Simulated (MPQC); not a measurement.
**HCl (hydrogen chloride) at 3 levels**

Aim: a comparison of 3 runs (HF/STO-3G, B3LYP/6-31G*, MP2/3-21G) of HCl (hydrogen chloride). 

Program for the calculation: MPQC 2.3.1.

4 further runs of the same task are left out: 4 set aside as unsound or not needed.

### Step 1. The system as given

HCl has 2 atoms, charge 0, and is taken as a singlet. As SMILES, `Cl`. The coordinates come from a PBE0-D4/def2-TZVP relaxation.

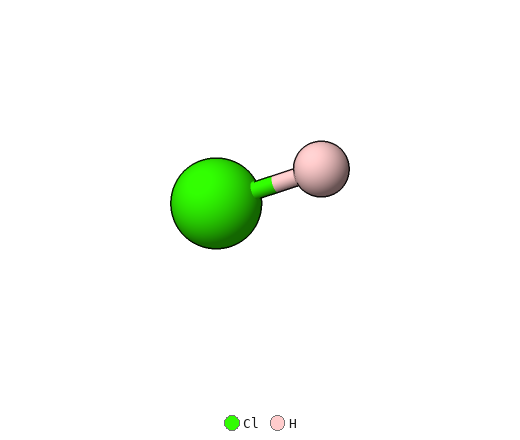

The structure, seen from a chosen angle (chlorine green, hydrogen pink).

### Step 2. Energy and gradient at HF/STO-3G (run 1)

The input, run.in:

```
% ClH
molecule<Molecule>: (
    symmetry = c1
    unit = bohr
    { atoms geometry } = {
        Cl [ 1.03179046 -0.33731611 0.53063510 ]
        H  [ -1.03179046 0.33731611 -0.53063510 ]
    }
)
basis<GaussianBasisSet>: (
    name = "STO-3G"
    molecule = $:molecule
    basisdir = "."
    puream = yes
)
mpqc: (
    checkpoint = no
    savestate = no
    restart = no
    do_energy = yes
    do_gradient = yes
    optimize = no
    mole<CLHF>: (
        molecule = $:molecule
        basis = $:basis
        total_charge = 0
        memory = 1000000000
        print_evals = yes
        print_npa = yes
        maxiter = 120
        value_accuracy = 1e-08
        guess_wavefunction<CLHF>: (
            molecule = $:molecule
            total_charge = 0
            memory = 1000000000
            value_accuracy = 1e-3
            basis<GaussianBasisSet>: (
                name = "STO-3G"
                molecule = $:molecule
            )
        )
    )
)
```

The basis set STO-3G is read from a file made from the Basis Set Exchange's data (not shown).

The run is started by

```bash
$ mpqc -o run.out run.in
```

The log of the run:

```text
MPQC: Massively Parallel Quantum Chemistry
[...]
      CLSCF::init: total charge = 0
[...]
      nbasis = 10
[...]
      iter     1 energy = -455.0244678291 delta = 8.54050e-01
[...]
  LUMO is    10   A =   0.401330
  total scf energy = -455.1350621878
[...]
Value of the MolecularEnergy: -455.1350621878
  Gradient of the MolecularEnergy:
      1   -0.0255314900
      2    0.0083468332
      3   -0.0131304807
      4    0.0255314900
      5   -0.0083468332
      6    0.0131304807
  Function Parameters:
    value_accuracy    = 8.321585e-10 (1.000000e-08) (computed)
    gradient_accuracy = 8.321585e-08 (1.000000e-06) (computed)
    hessian_accuracy  = 0.000000e+00 (1.000000e-04)
[...]
      symmetry = c1
[...]
```

Wall time 0.2 s (1 thread of Intel Xeon 6975P-C (Granite Rapids), shared host).

### Step 3. Energy and forces at B3LYP/6-31G(d) (spherical functions) (run 2)

The input, job.in:

```
% emacs should use -*- KeyVal -*- mode
molecule<Molecule>: (
  symmetry = c1
  unit = bohr
  { atoms geometry } = {
    Cl [ 1.03179046  -0.33731611   0.53063510 ]
    H  [ -1.03179046   0.33731611  -0.53063510 ]
  }
)
basis<GaussianBasisSet>: (
  name = "6-31G*"
  molecule = $:molecule
  basisdir = "."
  puream = yes
)
mpqc: (
  checkpoint = no
  savestate = no
  restart = no
  do_energy = yes
  do_gradient = yes
  optimize = no
  mole<CLKS>: (
    molecule = $:molecule
    basis = $:basis
    total_charge = 0
    memory = 1000000000
    print_evals = yes
    print_npa = yes
    maxiter = 120
    value_accuracy = 1e-08
    functional<StdDenFunctional>: ( name = "B3LYP" )
    integrator<RadialAngularIntegrator>: ( grid = xfine )
    guess_wavefunction<CLHF>: (
      molecule = $:molecule
      total_charge = 0
      memory = 1000000000
      value_accuracy = 1e-3
      basis<GaussianBasisSet>: (
        name = "STO-3G"
        molecule = $:molecule
      )
    )
  )
)
```

The basis set 6-31G* is read from a file made from the Basis Set Exchange's data (not shown).

The run is started by

```bash
$ mpqc job.in > job.out
```

The log of the run:

```text
MPQC: Massively Parallel Quantum Chemistry
[...]
      CLSCF::init: total charge = 0
[...]
      nbasis = 10
[...]
      iter     1 energy = -455.0244678291 delta = 8.54050e-01
[...]
  Integrated electron density error = 0.000004296677
  iter     1 energy = -460.6410577168 delta = 3.97377e-01
  Integrated electron density error = 0.000002803290
  iter     2 energy = -460.7732306980 delta = 7.64837e-02
[...]
  Integrated electron density error = 0.000000005398
  iter     8 energy = -460.7922051590 delta = 2.49996e-06
  Integrated electron density error = 0.000000005398
  iter     9 energy = -460.7922051590 delta = 6.63000e-07
  Integrated electron density error = 0.000000005400
  iter    10 energy = -460.7922051590 delta = 1.46186e-08
[...]
  LUMO is    10   A =   0.013833
  total scf energy = -460.7922051590
[...]
  Integrated electron density error = 0.000000004828
  Total Gradient:
[...]
Value of the MolecularEnergy: -460.7922051590
  Gradient of the MolecularEnergy:
      1   -0.0056679256
      2    0.0018528487
      3   -0.0029151685
      4    0.0056679256
      5   -0.0018528487
      6    0.0029151685
  Closed Shell Kohn-Sham (CLKS) Parameters:
    Function Parameters:
      value_accuracy    = 4.478830e-09 (1.000000e-08) (computed)
      gradient_accuracy = 4.478830e-07 (1.000000e-06) (computed)
      hessian_accuracy  = 0.000000e+00 (1.000000e-04)
[...]
        symmetry = c1
[...]
```

Run time: 1.7 s. Hardware: 1 thread of Intel Xeon 6975P-C (Granite Rapids), shared host.

### Step 4. Energy and gradient at MP2/3-21G (run 3)

The input, job.in:

```
% emacs should use -*- KeyVal -*- mode
molecule<Molecule>: (
  symmetry = c1
  unit = angstrom
  { atoms geometry } = {
    Cl [ 0.546000      -0.178500       0.280800 ]
    H  [ -0.546000       0.178500      -0.280800 ]
  }
)
basis<GaussianBasisSet>: (
  name = "3-21G"
  molecule = $:molecule
  basisdir = "."
  puream = yes
)
mpqc: (
  checkpoint = no
  savestate = no
  restart = no
  do_energy = yes
  do_gradient = yes
  optimize = no
  mole<MBPT2>: (
    molecule = $:molecule
    basis = $:basis
    memory = 1000000000
    method = mp
    nfzc = 5
    reference<CLHF>: (
      molecule = $:molecule
      basis = $:basis
      total_charge = 0
      memory = 1000000000
      print_evals = yes
      maxiter = 120
      value_accuracy = 1e-08
      guess_wavefunction<CLHF>: (
        molecule = $:molecule
        total_charge = 0
        memory = 1000000000
        value_accuracy = 1e-3
        basis<GaussianBasisSet>: (
          name = "STO-2G"
          molecule = $:molecule
        )
      )
    )
  )
)
```

The basis set 3-21G is read from a file made from the Basis Set Exchange's data (not shown).

The run is started by

```bash
$ mpqc job.in > job.out
```

The log of the run:

```text
MPQC: Massively Parallel Quantum Chemistry
[...]
      CLSCF::init: total charge = 0
[...]
      nbasis = 10
[...]
      iter     1 energy = -442.6731833491 delta = 8.64174e-01
[...]
  LUMO is    10   A =   0.171705
  total scf energy = -457.8693115558
[...]
  MP2 correlation energy [au]:         -0.052090386427
  MP2 energy [au]:                   -457.921401942264
[...]
Value of the MolecularEnergy: -457.9214019423
  Gradient of the MolecularEnergy:
      1   -0.0168106129
      2    0.0054957773
      3   -0.0086454580
      4    0.0168106129
      5   -0.0054957773
      6    0.0086454580
[...]
        symmetry = c1
[...]
```

Run time: 0.24 s. Hardware: 1 thread of Intel Xeon 6975P-C (Granite Rapids), shared host.

### Step 5. All runs side by side

```
run                               level  integration grid  starting guess  energy (Eh)  HOMO energy (eV)  LUMO energy (eV)  HOMO–LUMO gap (eV)  wall time
  1                           HF/STO-3G                 –          STO-3G  -455.135062            -11.51             10.92               22.43      0.2 s
  2  B3LYP/6-31G* (spherical functions)             xfine          STO-3G  -460.792205             -9.02              0.38                9.40      1.7 s
  3                           MP2/3-21G                 –          STO-2G  -457.921402            -13.04              4.67               17.72     0.24 s
```

### Step 6. Outcome

| quantity | value |
| --- | --- |
| run 3: total energy | -457.92140 Eh |
| run 3: HOMO energy (Hartree–Fock orbitals) | -13.04 eV |
| run 3: LUMO energy (Hartree–Fock orbitals) | 4.67 eV |
| run 3: HOMO–LUMO gap (Hartree–Fock orbitals) | 17.72 eV |
| run 3: correlation energy (5 core orbitals frozen) | -52.1 mEh |
| run 3: largest force on an atom | 1.012 eV/Å |

In words: In run 1 the basis is minimal, so the values are rough. All runs together took 2.1 s, the longest 1.7 s.
